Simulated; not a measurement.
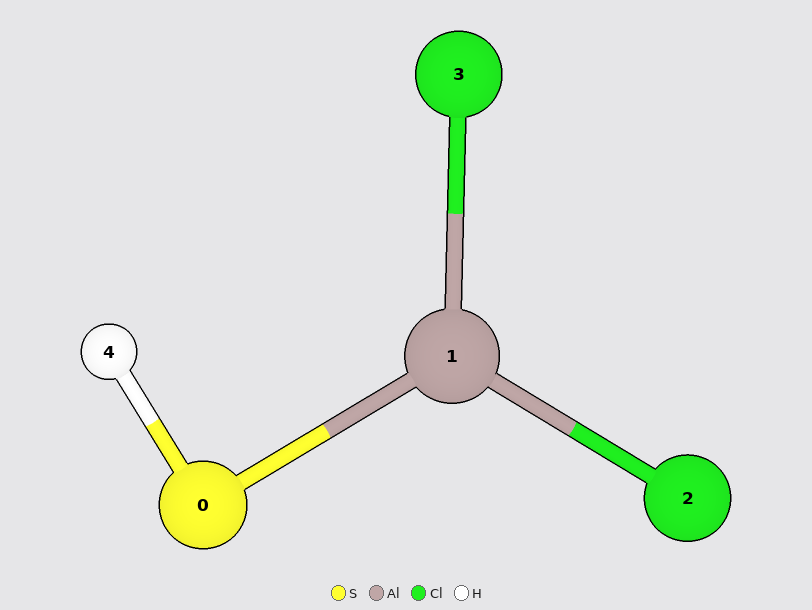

The picture shows the input geometry. Atoms are numbered from 0, in the order of the input.

Input file:

```yaml
crystal:
  periodic: [false, false, false]
  atoms:
    - {symbol: S, position_ang: [-0.049107, 1.690899, 0.210047]}
    - {symbol: Al, position_ang: [0.281331, -0.440173, 0.142892]}
    - {symbol: Cl, position_ang: [1.832203, -1.252371, 1.258846]}
    - {symbol: Cl, position_ang: [-0.924125, -1.677666, -1.015547]}
    - {symbol: H, position_ang: [-1.090501, 1.605610, -0.637538]}
basis:
  gaussian: {orbitals: "6-31G*"}
hamiltonian: {xc: {name: revPBE}, dispersion: d4}
md: {timestep: 1 fs, n_steps: 20, ensemble: nve, temperature: 1000, initial_velocities: maxwell_boltzmann, seed: 522}
```

It was started with:

```sh
dft run in.yaml --threads 4 --pin off --events-out ev --progress --plain --max-ram 10444MiB
```

Output (its end):

```
mean field -42488.69591950 eV, -1561.4307751693 hartree, gradient 2.2e-5 eV, S^2 0.000000; 0 other end points of the search recorded, 0 dependent functions left out
the calculation of the forces begins
reference -42488.69596547 eV, -1561.4307768585 hartree; 32, 32 occupied and 46, 46 virtual orbitals, 912 factors
md step    19: t =    19.00 fs  T =   514.7 K  F+E_penalty+E_count = -42489.08093912 eV  E_kin = 0.199578 eV  conserved = -42488.88136134 eV  (26 SCF iters, 5 dispersion substeps)
these checks for a lower state are left out or cut short: starts, cluster_reference, orbital_swaps, neighbouring_geometries, increment
912 factors; their error is unknown
mean field -42488.70559074 eV, -1561.4311305808 hartree, gradient 2.2e-5 eV, S^2 0.000000; 0 other end points of the search recorded, 0 dependent functions left out
the calculation of the forces begins
reference -42488.70563667 eV, -1561.4311322687 hartree; 32, 32 occupied and 46, 46 virtual orbitals, 912 factors
912 factors; their error is unknown
mean field -42488.70559074 eV, -1561.4311305808 hartree, gradient 2.2e-5 eV, S^2 0.000000; 1 other end points of the search recorded, 0 dependent functions left out
the calculation of the forces begins
reference -42488.70563667 eV, -1561.4311322687 hartree; 32, 32 occupied and 46, 46 virtual orbitals, 912 factors
md step    20: t =    20.00 fs  T =   539.2 K  F+E_penalty+E_count = -42489.09065516 eV  E_kin = 0.209077 eV  conserved = -42488.88157787 eV  (25 SCF iters, 5 dispersion substeps)
Total energy: -42489.09070109 eV, -1561.4452831249 hartree
Atom 0 at    -0.053168     1.560959     0.159848 Å, force    -0.244500     1.645814     0.153185 eV/Å
Atom 1 at     0.268263    -0.519632     0.194462 Å, force     0.446393     0.071880     0.296081 eV/Å
Atom 2 at     1.883923    -1.195142     1.292858 Å, force     0.432820    -0.368537     0.316891 eV/Å
Atom 3 at    -0.958565    -1.555898    -1.045726 Å, force    -0.864326    -1.181446    -0.839965 eV/Å
Atom 4 at    -1.219255     1.570250    -0.556125 Å, force     0.229613    -0.167711     0.073807 eV/Å
Dipole moment:    -0.216828     0.015229    -0.072536 e Å
```

The calculation finished and met its thresholds.

The calculation behind this (5 atoms in its input) took 13 s of wall time on 4 threads of Arm Neoverse V2. The host was shared, and the program was a development build.
